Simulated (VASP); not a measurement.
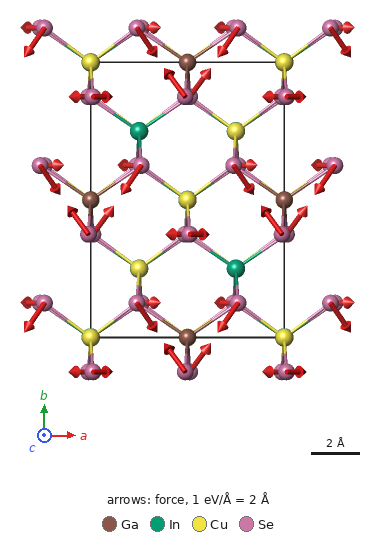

Starting geometry of crystalline In$_{3}$GaCu$_{4}$Se$_{8}$ (a generated structure, set up in C2) with the computed forces as red arrows. Style: ball-and-stick. Shown: the conventional cell (2 times the calculation's cell), along the c axis. Lengths and directions refer to the drawn axes.

The run lets cell and atoms move.

These are results of Kohn-Sham DFT of a periodic cell, PBEsol, VASP PAW PBE potentials, recommended in VASP, not measurements.

Input file:
```
  PREC = Accurate
  ENCUT = 600
  EDIFF = 1E-6
  ISMEAR = 0
  SIGMA = 0.03
  LREAL = False
  LASPH = True
  NELM = 80
  ALGO = Normal
  ISIF = 3
  LWAVE = False
  LCHARG = False
  GGA = PS
  IBRION = 2
  NSW = 90
  EDIFFG = -0.01
  KPAR = 8
```

Command:
```bash
cat potpaw_PBE.64/Ga_d/POTCAR potpaw_PBE.64/In_d/POTCAR potpaw_PBE.64/Cu/POTCAR potpaw_PBE.64/Se/POTCAR > POTCAR
mpirun -np 8 vasp_std > vasp.out
```

### Is this structure relaxed? If not, where do the atoms go?

It isn't relaxed: the largest force vector, on Se atoms, is 0.87 eV/Å. The atoms end up moving mostly along the starting forces (cosine between the two patterns 0.94). The energy falls by 17.2 meV per atom in 18 geometry steps. The largest force component goes from 0.62 to 0.0067 eV/Å. The pressure goes from 0.08 to −0.01 GPa. The largest moves relative to the cell, 0.12 Å, are those of Se atoms. Largest moves by element: Se 0.12 Å, Cu 0.05 Å, In 0.03 Å, Ga 0.01 Å. The drawn cell changes as follows: a 8.105 → 8.085 Å (−0.3 %), b 11.517 → 11.496 Å (−0.2 %), c 8.105 → 8.086 Å (−0.2 %); the volume changes by −0.7 %. Among the contacts that change: Ga–Se 2.563 → 2.462 Å, In–Se 2.563 → 2.627 Å, In–Se 2.563 → 2.602 Å, Cu–Se 2.413 → 2.383 Å. Bond angles that change, for instance: Se–Cu–Se 106.8° → 112.9°, Se–Cu–Se 106.8° → 111.8°, In–Se–Cu 109.0° → 104.6°. The space group stays C2 (No. 5).

The PBEsol cell relaxation behind this (16 atoms in its input) took 1.7 h (wall time) on 8 MPI ranks of Intel Xeon Platinum 8488C (Sapphire Rapids). The host was shared, so the time is rough.
